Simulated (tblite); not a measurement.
**C$_{2}$H$_{3}$F$_{4}$Si (charge −1): geometry relaxation**

The run: geometry relaxation of C$_{2}$H$_{3}$F$_{4}$Si, charge −1. Method and program: GFN2-xTB geometry optimisation, gas phase (tblite 0.8.0).

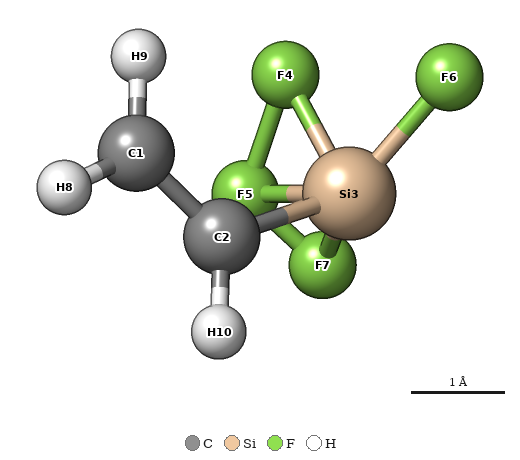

**Figure 1.** The input geometry (ball-and-stick view, seen at a tilt; atoms are numbered from 1 in the order of the input).

The input
```
{"job": {"xc": "GFN2-xTB", "basis": "xTB", "kind": "relax"}, "charge": -1, "multiplicity": 1}
C      1.581000     0.247600     0.182200
C      0.628700     0.086800    -0.756400
Si    -1.157100     0.254700    -0.341000
F     -1.122700    -0.114200     1.271600
F     -1.066400    -1.258900     0.404400
F     -1.831900     1.620200     0.374500
F     -1.842100    -1.288700    -0.445100
H      2.610900     0.127700    -0.160000
H      1.347700     0.494500     1.221200
H      0.860800    -0.165100    -1.774000
```

The first line tells a small driver script what to run in tblite; the rest is the geometry in Å.

Run as:
```bash
OMP_NUM_THREADS=1 python <driver script> task.json out
```

Output
```
step      E/eV     max force
  0    -708.08423   30.881
  1    -715.62528   15.078
  2    -722.65711   13.399
  3    -725.86349    8.529
  4    -726.99541    7.414
  5    -728.34608    3.813
  6    -728.82155    3.267
  7    -729.61770    2.843
  8    -730.06199    2.749
  9    -730.67116    4.119
 10    -731.04464    2.808
 11    -731.28196    1.956
 12    -731.47872    1.043
 13    -731.52922    0.659
 14    -731.56615    0.595
 15    -731.58122    0.466
 16    -731.59990    0.379
 17    -731.61146    0.382
 18    -731.63428    0.540
 19    -731.65838    0.593
 20    -731.68071    0.393
 21    -731.69153    0.285
 22    -731.69776    0.247
 23    -731.70825    0.380
 24    -731.71886    0.416
 25    -731.72541    0.266
 26    -731.72862    0.129
 27    -731.73056    0.107
 28    -731.73196    0.139
 29    -731.73307    0.110
 30    -731.73372    0.057
 31    -731.73418    0.057
 32    -731.73464    0.064
 33    -731.73519    0.082
 34    -731.73583    0.071
 35    -731.73649    0.071
 36    -731.73700    0.063
 37    -731.73731    0.054
 38    -731.73752    0.050
 39    -731.73772    0.045
 40    -731.73794    0.043
 41    -731.73815    0.041
 42    -731.73829    0.034
 43    -731.73841    0.034
 44    -731.73853    0.036
 45    -731.73864    0.030
 46    -731.73872    0.026
 47    -731.73879    0.024
 48    -731.73888    0.030
 49    -731.73902    0.045
 50    -731.73917    0.042
 51    -731.73926    0.020
 52    -731.73929    0.014
 53    -731.73931    0.011
 54    -731.73932    0.010
 55    -731.73933    0.006
 56    -731.73933    0.007
 57    -731.73933    0.007
 58    -731.73934    0.006
 59    -731.73934    0.005
 60    -731.73934    0.005
 61    -731.73934    0.006
 62    -731.73935    0.007
 63    -731.73935    0.008
 64    -731.73936    0.007
 65    -731.73936    0.008
 66    -731.73937    0.010
 67    -731.73938    0.015
 68    -731.73940    0.016
 69    -731.73942    0.012
 70    -731.73943    0.009
 71    -731.73944    0.008
 72    -731.73945    0.012
 73    -731.73945    0.009
 74    -731.73946    0.005
 75    -731.73946    0.002
 76    -731.70603    1.547
 77    -731.72240    1.187
 78    -731.73504    0.233
 79    -731.73754    0.157
 80    -731.73937    0.093
 81    -731.73970    0.066
 82    -731.73990    0.033
 83    -731.73997    0.031
 84    -731.74001    0.027
 85    -731.74003    0.017
 86    -731.74005    0.013
 87    -731.74006    0.010
 88    -731.74007    0.006
 89    -731.74007    0.005
 90    -731.74007    0.004
 91    -731.74007    0.004
 92    -731.74007    0.004
 93    -731.74007    0.004
 94    -731.74008    0.003
 95    -731.74008    0.005
 96    -731.74008    0.008
 97    -731.74009    0.008
 98    -731.74009    0.006
 99    -731.74009    0.006
100    -731.74009    0.005
101    -731.74010    0.005
102    -731.74010    0.006
103    -731.74010    0.005
104    -731.74010    0.005
105    -731.74011    0.005
106    -731.74011    0.006
107    -731.74011    0.005
108    -731.74012    0.006
109    -731.74012    0.007
110    -731.74012    0.006
111    -731.74013    0.009
112    -731.74013    0.010
113    -731.74014    0.009
114    -731.74016    0.013
115    -731.74017    0.015
116    -731.74019    0.015
117    -731.74021    0.013
118    -731.74022    0.009
119    -731.74022    0.009
120    -731.74023    0.011
121    -731.74025    0.019
122    -731.74027    0.024
123    -731.74030    0.020
124    -731.74033    0.015
125    -731.74035    0.014
126    -731.74037    0.016
127    -731.74039    0.020
128    -731.74042    0.014
129    -731.74043    0.015
130    -731.74044    0.017
131    -731.74046    0.015
132    -731.74051    0.017
133    -731.74054    0.020
134    -731.74059    0.021
135    -731.74062    0.021
136    -731.74069    0.021
137    -731.74081    0.024
138    -731.74097    0.045
139    -731.72886    0.489
140    -731.74108    0.036
141    -731.74115    0.031
142    -731.74168    0.044
143    -731.74185    0.067
144    -731.74211    0.050
145    -731.74218    0.026
146    -731.74225    0.025
147    -731.74232    0.025
148    -731.74248    0.033
149    -731.74267    0.040
150    -731.74292    0.044
151    -731.74320    0.056
152    -731.74355    0.065
153    -731.74387    0.058
154    -731.74416    0.065
155    -731.74473    0.054
156    -731.74533    0.047
157    -731.74578    0.049
158    -731.74605    0.058
159    -731.74623    0.032
160    -731.74638    0.037
161    -731.74654    0.034
162    -731.74668    0.050
163    -731.74687    0.050
164    -731.74708    0.046
165    -731.74729    0.042
166    -731.74742    0.043
167    -731.74754    0.031
168    -731.74766    0.030
169    -731.74787    0.059
170    -731.74810    0.061
171    -731.74844    0.056
172    -731.74871    0.052
173    -731.74884    0.076
174    -731.74906    0.051
175    -731.74922    0.032
176    -731.74941    0.043
177    -731.74957    0.034
178    -731.74975    0.032
179    -731.74988    0.028
180    -731.74988    0.033
181    -731.74997    0.019
182    -731.74999    0.016
183    -731.75004    0.016
184    -731.75008    0.013
185    -731.75012    0.019
186    -731.75017    0.022
187    -731.75023    0.017
188    -731.75024    0.039
189    -731.75031    0.021
190    -731.75033    0.010
191    -731.75034    0.013
192    -731.75035    0.012
193    -731.75035    0.005
194    -731.75036    0.005
195    -731.75036    0.003
196    -731.75036    0.003
```

Trajectory as extended XYZ (Å, eV, eV/Å), 12 frames, from step=0 to step=196
```
10
Properties=species:S:1:pos:R:3:forces:R:3 step=0 energy=-708.08423
C     1.5810    0.2476    0.1822    0.2710   0.1660  -0.9480
C     0.6287    0.0868   -0.7564    0.3600  -1.1140   1.4940
Si   -1.1571    0.2547   -0.3410    1.0460   8.4370  -3.9220
F    -1.1227   -0.1142    1.2716   -1.5010  22.6900  18.2770
F    -1.0664   -1.2589    0.4044    9.3900 -28.2860  -8.0840
F    -1.8319    1.6202    0.3745   -1.0020   2.8480   1.0540
F    -1.8421   -1.2887   -0.4451   -9.7830  -5.1370  -7.5720
H     2.6109    0.1277   -0.1600    0.3450   0.4740   0.6470
H     1.3477    0.4945    1.2212    0.3330  -0.1780  -0.6030
H     0.8608   -0.1651   -1.7740    0.5410   0.1010  -0.3430
10
Properties=species:S:1:pos:R:3:forces:R:3 step=17 energy=-731.61146
C     1.6096    0.2998    0.1241    0.1110   0.0390   0.0240
C     0.5845    0.1414   -0.6897    0.0120  -0.1980   0.0480
Si   -1.1104   -0.1326    0.0942   -0.0360  -0.1700   0.2040
F    -1.1619    0.1869    1.7136   -0.0600  -0.0420  -0.3620
F    -0.6332   -1.7243    0.4890   -0.3670   0.1060   0.0030
F    -1.7927    1.3744   -0.1938    0.0690   0.1070   0.0530
F    -2.3152   -0.7604   -0.8242    0.0930  -0.1180   0.0490
H     2.6510    0.2124   -0.1674    0.0160   0.2120  -0.0760
H     1.4202    0.5032    1.1668    0.1850  -0.0410  -0.0190
H     0.7568   -0.0962   -1.7351   -0.0230   0.1050   0.0770
10
Properties=species:S:1:pos:R:3:forces:R:3 step=35 energy=-731.73649
C     1.6680    0.3205    0.1150    0.0320   0.0440   0.0240
C     0.5979    0.0407   -0.6024    0.0360  -0.0250  -0.0330
Si   -1.1312   -0.1962    0.1221    0.0260  -0.0390   0.0240
F    -1.2656    0.1850    1.7099   -0.0300   0.0000  -0.0230
F    -0.8891   -1.8030    0.5871   -0.0210   0.0420   0.0140
F    -1.6586    1.3663   -0.2434   -0.0060  -0.0180   0.0350
F    -2.2783   -0.7476   -0.9132    0.0050   0.0020  -0.0200
H     2.6578    0.4753   -0.3084   -0.0570  -0.0430  -0.0010
H     1.6015    0.4205    1.1871    0.0190   0.0110  -0.0180
H     0.7065   -0.0570   -1.6765   -0.0040   0.0260  -0.0020
10
Properties=species:S:1:pos:R:3:forces:R:3 step=53 energy=-731.73931
C     1.6772    0.3231    0.1091    0.0080  -0.0020   0.0030
C     0.5962    0.0431   -0.5915    0.0010   0.0000  -0.0010
Si   -1.1333   -0.1953    0.1331   -0.0060  -0.0060   0.0040
F    -1.3095    0.1778    1.7201    0.0010   0.0090  -0.0070
F    -0.9047   -1.7974    0.6073   -0.0010  -0.0010  -0.0030
F    -1.6700    1.3644   -0.2233   -0.0060  -0.0030   0.0060
F    -2.2319   -0.7475   -0.9561    0.0060   0.0040   0.0030
H     2.6589    0.4578   -0.3354   -0.0030   0.0030  -0.0020
H     1.6349    0.4316    1.1813   -0.0040  -0.0030  -0.0050
H     0.6911   -0.0529   -1.6671    0.0040  -0.0010   0.0020
10
Properties=species:S:1:pos:R:3:forces:R:3 step=71 energy=-731.73944
C     1.6757    0.3212    0.1100    0.0010  -0.0010   0.0000
C     0.5947    0.0445   -0.5919    0.0000  -0.0040   0.0000
Si   -1.1341   -0.1950    0.1329   -0.0070  -0.0010   0.0040
F    -1.2854    0.1874    1.7214    0.0000   0.0060   0.0030
F    -0.9164   -1.7953    0.6144   -0.0010  -0.0020  -0.0070
F    -1.6872    1.3590   -0.2185    0.0030   0.0000  -0.0010
F    -2.2179   -0.7505   -0.9715    0.0060  -0.0020   0.0020
H     2.6572    0.4578   -0.3343   -0.0020  -0.0010   0.0040
H     1.6319    0.4253    1.1824    0.0010   0.0020  -0.0040
H     0.6904   -0.0498   -1.6675   -0.0010   0.0040  -0.0010
10
Properties=species:S:1:pos:R:3:forces:R:3 step=89 energy=-731.74007
C     1.6944    0.2163    0.1129    0.0010   0.0000   0.0000
C     0.5869    0.1075   -0.5939   -0.0020  -0.0010  -0.0010
Si   -1.1345   -0.1824    0.1301   -0.0050  -0.0010   0.0010
F    -1.3002    0.2064    1.7161   -0.0020   0.0000   0.0000
F    -0.8765   -1.7730    0.6193    0.0040   0.0000   0.0020
F    -1.7232    1.3560   -0.2328    0.0000   0.0010   0.0000
F    -2.2051   -0.7713   -0.9698    0.0010  -0.0010  -0.0010
H     2.6698    0.3953   -0.3293    0.0030  -0.0020   0.0010
H     1.6796    0.1285    1.1874    0.0010   0.0000   0.0000
H     0.6523    0.2067   -1.6713    0.0000   0.0030  -0.0020
10
Properties=species:S:1:pos:R:3:forces:R:3 step=106 energy=-731.74011
C     1.6951    0.2144    0.1120    0.0030  -0.0020   0.0020
C     0.5865    0.1108   -0.5938   -0.0020  -0.0010   0.0010
Si   -1.1345   -0.1807    0.1310   -0.0060  -0.0010  -0.0010
F    -1.3101    0.2072    1.7162    0.0010  -0.0010  -0.0060
F    -0.8688   -1.7699    0.6218   -0.0010   0.0020   0.0010
F    -1.7253    1.3565   -0.2347    0.0020  -0.0030   0.0000
F    -2.2026   -0.7742   -0.9686    0.0010   0.0010   0.0040
H     2.6709    0.3899   -0.3306    0.0030   0.0020  -0.0020
H     1.6814    0.1239    1.1863    0.0000  -0.0010   0.0020
H     0.6508    0.2122   -1.6710    0.0000   0.0040  -0.0010
10
Properties=species:S:1:pos:R:3:forces:R:3 step=124 energy=-731.74033
C     1.7030    0.1962    0.1092   -0.0030  -0.0040  -0.0030
C     0.5862    0.1295   -0.5883    0.0060  -0.0120  -0.0060
Si   -1.1349   -0.1781    0.1315    0.0070   0.0000   0.0040
F    -1.3613    0.2264    1.7038   -0.0010   0.0080   0.0060
F    -0.8348   -1.7534    0.6492    0.0000   0.0030  -0.0040
F    -1.7240    1.3512   -0.2753   -0.0110  -0.0070   0.0020
F    -2.2070   -0.8050   -0.9423    0.0000   0.0030   0.0010
H     2.6745    0.3866   -0.3371   -0.0020   0.0000   0.0040
H     1.7018    0.0576    1.1786   -0.0040   0.0010  -0.0030
H     0.6400    0.2791   -1.6606    0.0080   0.0080  -0.0010
10
Properties=species:S:1:pos:R:3:forces:R:3 step=142 energy=-731.74168
C     1.7130    0.1224    0.0958    0.0000  -0.0060   0.0120
C     0.5836    0.2058   -0.5797    0.0090  -0.0050  -0.0320
Si   -1.1336   -0.1622    0.1276    0.0430  -0.0070   0.0090
F    -1.4572    0.3200    1.6575   -0.0070   0.0210   0.0180
F    -0.7177   -1.6724    0.7505   -0.0120  -0.0020   0.0040
F    -1.7750    1.3055   -0.4106   -0.0200  -0.0010   0.0060
F    -2.1992   -0.9244   -0.8557   -0.0020  -0.0060  -0.0260
H     2.6843    0.3568   -0.3303   -0.0110   0.0000   0.0020
H     1.7207   -0.1966    1.1259    0.0060   0.0010  -0.0100
H     0.6246    0.5353   -1.6123   -0.0040   0.0030   0.0180
10
Properties=species:S:1:pos:R:3:forces:R:3 step=160 energy=-731.74638
C     1.7170    0.0426    0.0658   -0.0060   0.0020   0.0110
C     0.5729    0.2802   -0.5459    0.0000   0.0230  -0.0170
Si   -1.1383   -0.1439    0.1389   -0.0140  -0.0120  -0.0080
F    -1.4761    0.4610    1.6297   -0.0060   0.0110  -0.0150
F    -0.7019   -1.5775    0.8984    0.0000  -0.0020  -0.0090
F    -1.8900    1.2216   -0.5050    0.0200  -0.0120   0.0150
F    -2.0591   -1.0440   -0.8861    0.0130   0.0010   0.0220
H     2.6845    0.3182   -0.3445   -0.0170  -0.0070  -0.0070
H     1.7417   -0.4520    1.0240   -0.0080   0.0070  -0.0220
H     0.5925    0.7838   -1.5066    0.0190  -0.0100   0.0300
10
Properties=species:S:1:pos:R:3:forces:R:3 step=178 energy=-731.74975
C     1.7242   -0.0424    0.0091   -0.0220  -0.0150  -0.0170
C     0.5734    0.3782   -0.4804    0.0300   0.0010   0.0070
Si   -1.1386   -0.1261    0.1507   -0.0040   0.0220  -0.0100
F    -1.6315    0.5775    1.5522    0.0080  -0.0060   0.0050
F    -0.6345   -1.4412    1.0656   -0.0020   0.0110  -0.0080
F    -1.9365    1.1166   -0.6641    0.0050  -0.0190  -0.0010
F    -1.9486   -1.1861   -0.8100    0.0000   0.0010   0.0020
H     2.6887    0.2743   -0.3771   -0.0090   0.0060   0.0070
H     1.7551   -0.7441    0.8265    0.0010   0.0100  -0.0020
H     0.5916    1.0835   -1.3040   -0.0070  -0.0110   0.0170
10
Properties=species:S:1:pos:R:3:forces:R:3 step=196 energy=-731.75036
C     1.7218   -0.0923   -0.0384   -0.0010  -0.0020  -0.0020
C     0.5753    0.4338   -0.4237    0.0000   0.0000   0.0000
Si   -1.1392   -0.1164    0.1588    0.0000   0.0010   0.0000
F    -1.7029    0.6559    1.4975    0.0000  -0.0010   0.0000
F    -0.6269   -1.3524    1.1718    0.0010   0.0010   0.0000
F    -1.9612    1.0319   -0.7598    0.0010   0.0010   0.0010
F    -1.8559   -1.2681   -0.7719    0.0000  -0.0020  -0.0010
H     2.6868    0.2531   -0.3973   -0.0010   0.0010   0.0000
H     1.7488   -0.9078    0.6653    0.0000   0.0010   0.0000
H     0.5969    1.2525   -1.1337    0.0010  -0.0010   0.0010
```

Summary

```json
{"quantity": "outcome", "value": "converged"}
{"quantity": "total energy", "value": "−731.7504 eV"}
{"quantity": "hardware", "value": "1 CPU thread, shared host"}
{"quantity": "peak memory", "value": "0.18 GiB"}
```

Cost: the GFN2-xTB geometry optimisation behind this (10 atoms in its input) took 0.29 s on one thread of AMD EPYC 9R45. The machine was shared with other jobs.
